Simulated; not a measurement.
# Atoms in Ga₄SbAs₃

Ga₄SbAs₃ in the cubic space group P4̄3m, a = 5.787 Å. This is the relaxed structure, by r²SCAN.

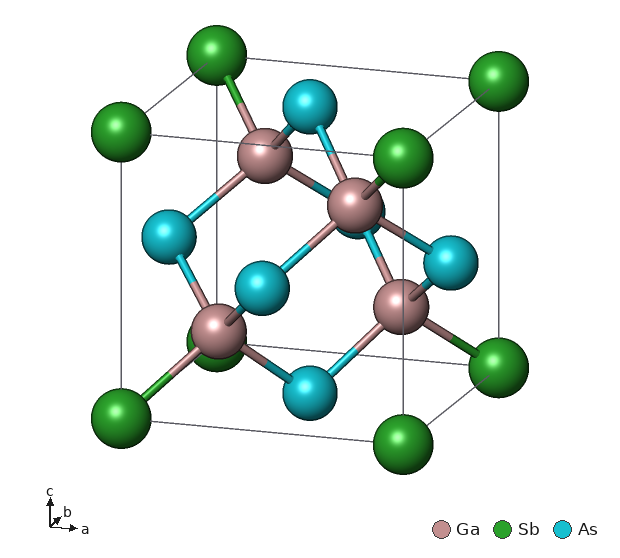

Thin lines mark the conventional cell.

Around each Ga lie three As and one Sb, at the corners of a tetrahedron, 2.48–2.59 Å away. Each Sb is bound to four Ga. Each As is bound to four Ga. The bonds link all atoms into one three-dimensional net.

The conventional cell holds 1 formula unit in 193.8 Å³, which makes a density of 5.36 g/cm³. This arrangement was built for the calculation; it isn't taken from a measured crystal.

Cost of the run (cell relaxation, r2SCAN, Ga4SbAs3, 8 atoms, k-mesh 6×6×6, cutoff 500 eV): 89 s of wall time on 4 threads of Intel Xeon at 2.50GHz (Skylake/Cascade Lake), shared host.
